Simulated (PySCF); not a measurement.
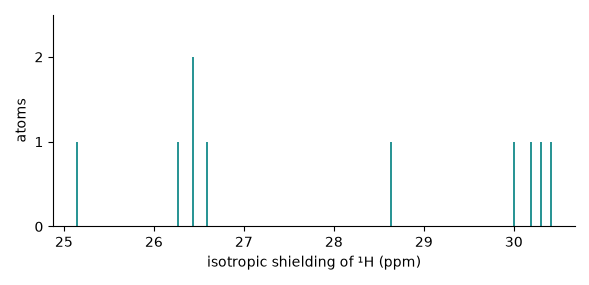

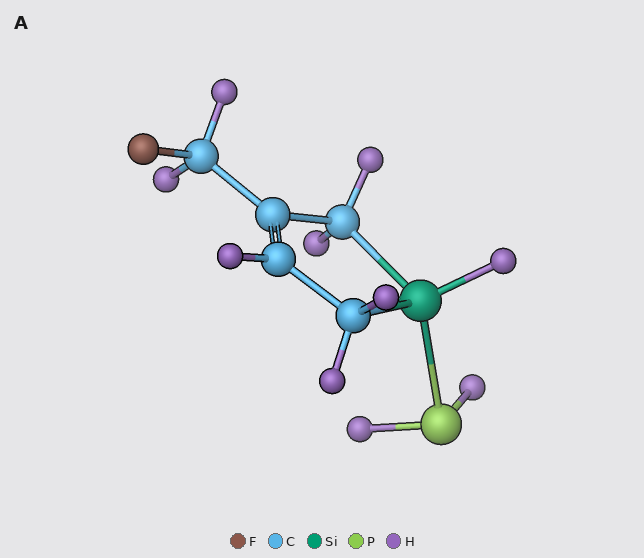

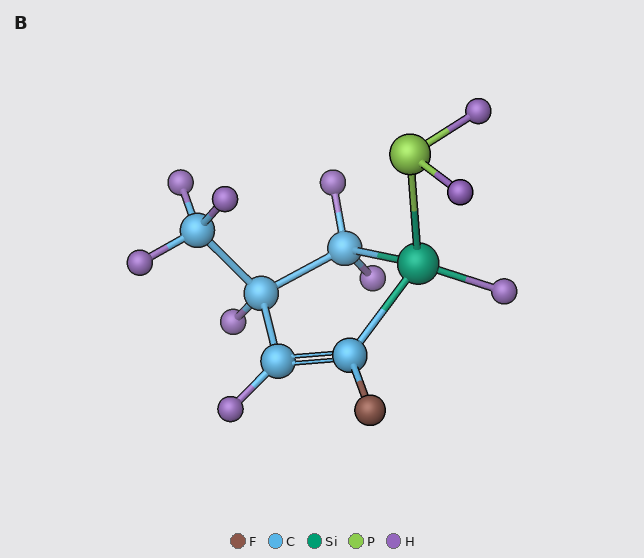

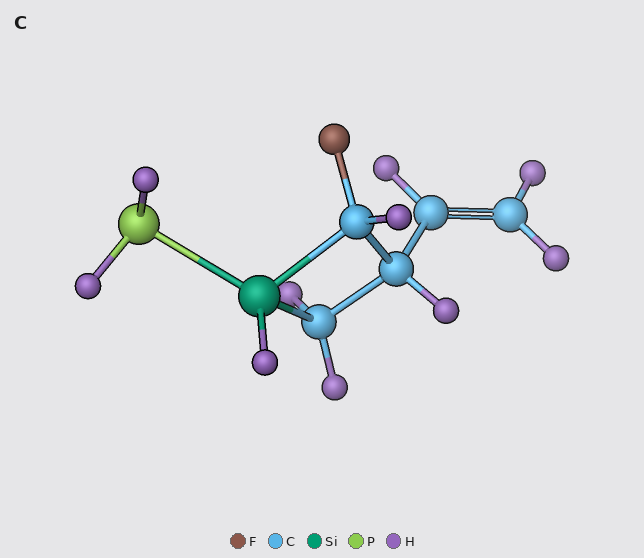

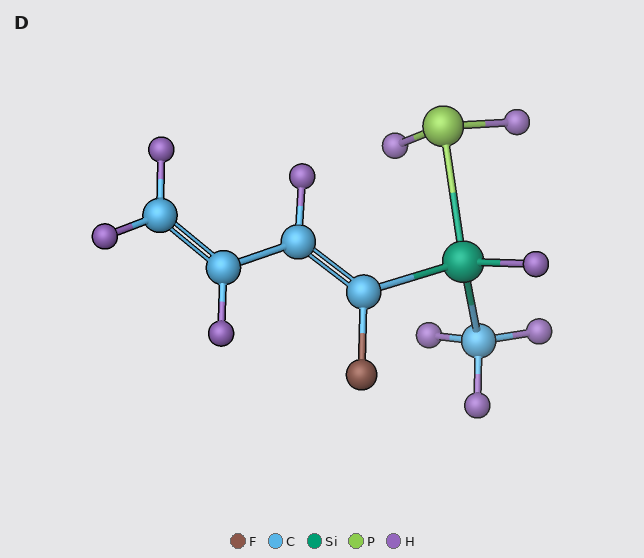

The sticks are computed shieldings of one of the molecules, for one fixed geometry (GFN2-xTB) with near-equal lines merged to their mean. Low shielding means a high chemical shift. Method: GIAO PBE0/pcSseg-1 NMR shielding, non-relativistic, gas phase (PySCF 2.14.0).

Question: Match the spectrum to a structure.

Answer: C, `C=C[C@@H]1C[Si@H](P)[C@@H]1F`. Its 10 H atoms give lines at 25.14, 26.27, 26.44 (2 atoms), 26.59, 28.64, 30.00, 30.19, 30.31, 30.41 ppm.

The geometry is semi-empirical. Around P, Si such bond lengths and angles can be off by a tenth of an ångström or more and by several degrees, and values that hang on the shape move with them.

Run times: 4 timed runs behind this (PBE0/pcSseg-1 NMR shielding; inputs of 18 atoms) needed 39 to 50 s of wall time each, on one thread of Arm Neoverse V1. The hosts were shared with other jobs.
